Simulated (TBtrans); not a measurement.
# 13 atomic layers of ZnS(001), S-terminated, between Pt(100) leads: one junction, two ways to compute it

The conductance of 13 atomic layers of ZnS(001), S-terminated, between Pt(100) leads, counted for one cell of the surface net, at zero bias, for electrons of each energy, on one geometry (PBE, SIESTA), by DZP basis; SZP basis. SZ, SZP and DZP are atomic-orbital bases of growing size. To fit on one net, parts of the stack are strained in the plane by up to 3.0 %. Spin–orbit coupling is left out. Both spins are treated alike.

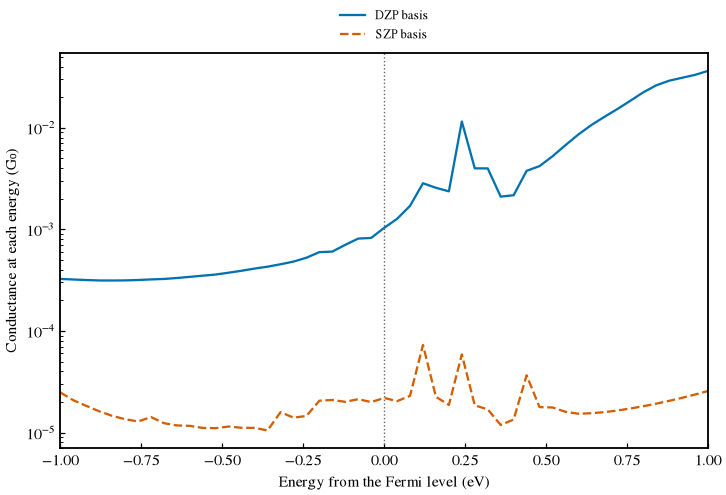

| run | conductance at the Fermi level (G₀ = 2e²/h) |
| --- | --- |
| DZP basis | 0.00103 |
| SZP basis | 2.19 × 10⁻⁵ |

At the Fermi level the largest conductance, 0.00103 G₀ (DZP basis), is 47 times the smallest, 2.19 × 10⁻⁵ G₀ (SZP basis). Elsewhere in the window they part by up to a factor of 1400. Peaks and dips narrower than the step between energies can be missed or misdrawn. PBE makes the gap of a semiconductor too small, which as a rule lets too much through.

Wall times in the study that this comes from, which may hold more runs than are used here (TBtrans, transmission, PBE, Zn6Pt26S7, 39 atoms, k-mesh 8×8×2, transverse mesh 14×14), all on 4 MPI ranks of Arm Neoverse V2, shared host:

| basis | wall time |
| --- | --- |
| DZP | 7.4 min |
| SZP | 2.5 min |

Each time is that of one step. Some steps read the files of earlier runs, which need not all be listed here.
